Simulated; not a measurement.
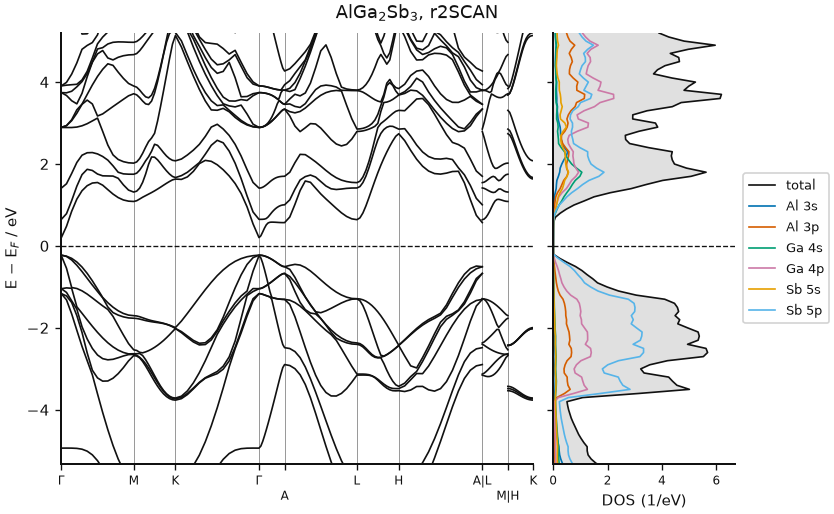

Band structure and density of states. Energies are counted from the Fermi level. The partial curves are projected on Löwdin-orthogonalised atomic shells.

Question: Which Bravais lattice do the labels of the path belong to?

Answer: A hexagonal (primitive) lattice: the path Γ–M–K–Γ–A–L–H–A|L–M|H–K runs through the special points of its Brillouin zone.

The material is AlGa2Sb3, space group P3m1, 6 atoms in the cell; a = 4.40 Å, b = 4.40 Å, c = 10.77 Å, α = 90.00°, β = 90.00°, γ = 120.00°.

Level of theory: DFT r2SCAN, scalar-relativistic, plane waves, PAW, no spin polarisation, 12×12×4 k mesh, 500 eV cutoff, Gaussian smearing of 0.1 eV.

Question: Read off the fundamental gap and say whether it is direct.

Answer: The bands leave a gap. The gap along this path is 0.43 eV and direct: both edges lie at Γ.

Question: What are the direct gaps at Γ, A and L?

Answer: The direct gaps are 0.43 eV at Γ, 1.08 eV at A and 1.93 eV at L.

The structure is an invented one, so it need not be a known or stable phase. Spin-orbit coupling is left out, which matters for Sb.

Time and hardware: the r2SCAN single point behind this (6 atoms in its input) took 1.9 min on 4 threads of Arm Neoverse V2, with a peak memory of 1.6 GiB. The command was `dft run input.yaml --threads 4 --pin off --max-ram 8192MiB --backend cpu --events-out ev --progress --plain --runs-dir out`. The host was shared, so the time is rough. The program was a development build.
